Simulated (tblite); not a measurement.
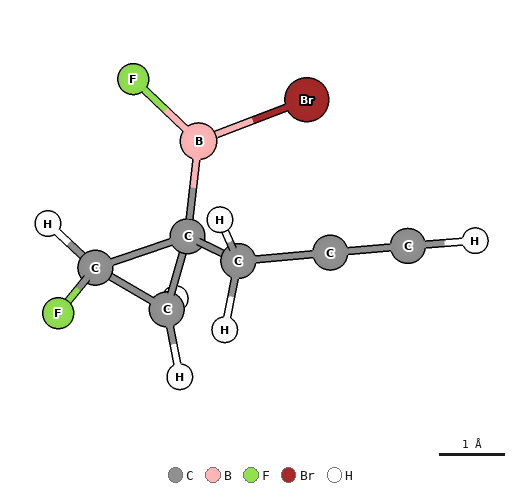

Starting structure of C6H6BBrF2. Style: ball-and-stick. Shown at a tilt.

These are results of GFN2-xTB geometry optimisation, gas phase in tblite, not measurements.

```xyz
16

C     3.0407    0.2014   -0.2548
C     1.9704   -0.1319    0.2409
C     0.7054   -0.5369    0.8397
C    -0.4467    0.0720    0.0653
B    -0.5296    1.6529   -0.0090
F    -1.4200    2.3104    0.9185
Br    0.7536    2.7632   -1.0806
C    -0.9835   -0.7800   -1.0308
C    -1.8218   -0.5538    0.1878
F    -2.0071   -1.6086    1.0675
H     3.9659    0.4860   -0.7017
H     0.6397   -1.6523    0.7931
H     0.6823   -0.2312    1.9263
H    -1.2044   -0.2872   -1.9931
H    -0.6461   -1.8270   -1.1508
H    -2.7065    0.1320    0.1704
```

Q: Where does the relaxation end?

A: After 157 geometry steps the energy has fallen by 85.0 kJ/mol. The largest move after the best rigid fit is that of Br7, 1.90 Å. By element the largest moves are Br 1.90 Å, F 1.69 Å, H 0.62 Å, C 0.42 Å, B 0.06 Å. Near-neighbour distances that change, for instance: B5–Br7 2.007 → 1.873 Å, B5–F6 1.444 → 1.322 Å, C4–C8 1.488 → 1.530 Å, C9–H16 1.120 → 1.083 Å. Among the angles between lasting bonds that change: B5–C4–C9 111.6° → 116.4°, C4–C8–H15 120.8° → 116.2°, C9–C8–H15 113.7° → 117.7°. Among other motions, torsion angles change about C4–B5 by about 80°.

Final geometry:

```xyz
16

C     2.9464   -0.0856   -0.5394
C     1.9693   -0.2409    0.1325
C     0.7492   -0.4056    0.9002
C    -0.4416    0.1608    0.1276
B    -0.5590    1.7047   -0.0291
F    -1.5355    2.2095   -0.7634
Br    0.5766    2.9391    0.8043
C    -0.9677   -0.7176   -1.0098
C    -1.7537   -0.6106    0.2378
F    -1.7881   -1.6735    1.0820
H     3.8225    0.0406   -1.1017
H     0.5948   -1.4677    1.1067
H     0.8583    0.1126    1.8586
H    -1.3502   -0.2400   -1.8987
H    -0.4313   -1.6372   -1.1880
H    -2.6976   -0.0796    0.2692
```

The end point in the same view:

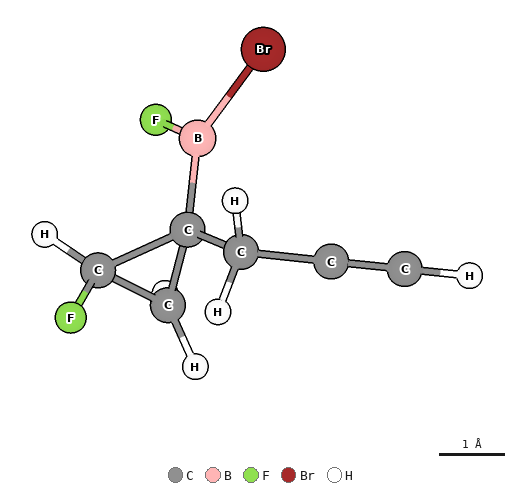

Run time: the GFN2-xTB geometry optimisation behind this (16 atoms in its input) took 4.3 s of wall time on one thread of Intel Xeon at 2.5 GHz, with a peak memory of 0.18 GiB. The host was shared, so the time is rough.
